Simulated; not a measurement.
# La on Pd(111): the work function

The potential energy of an electron, averaged over planes parallel to the surface, for a clean slab of Pd(111) and one with La on its upper face (RPBE). Zero is each slab's Fermi level.

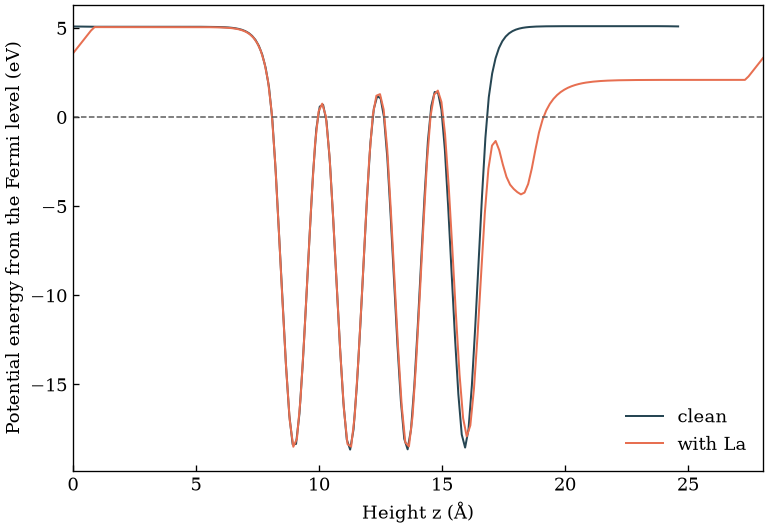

There is one La atom to 26.2 Å² of surface. La lowers the work function of the covered face from 5.10 to 2.08 eV; the bare lower face of the same slab stays at 5.04 eV. A drop means that the layer carries a dipole with its positive end outwards, of 0.44 e Å for each adsorbate. The slopes at the cell's edges are the counter-step of the dipole correction.

Unless a measurement is named, the values are calculated.

What the underlying runs cost (RPBE, cutoff 420 eV), all on 4 threads of Intel Xeon 6975P-C (Granite Rapids), shared host:

| run | formula | atoms | k-mesh | wall time |
| --- | --- | --- | --- | --- |
| relaxation of atoms | Pd | 4 | 12×12×1 | 4.9 s |
| relaxation of atoms and DOS | LaPd16 | 17 | 6×6×1 | 2.6 min |
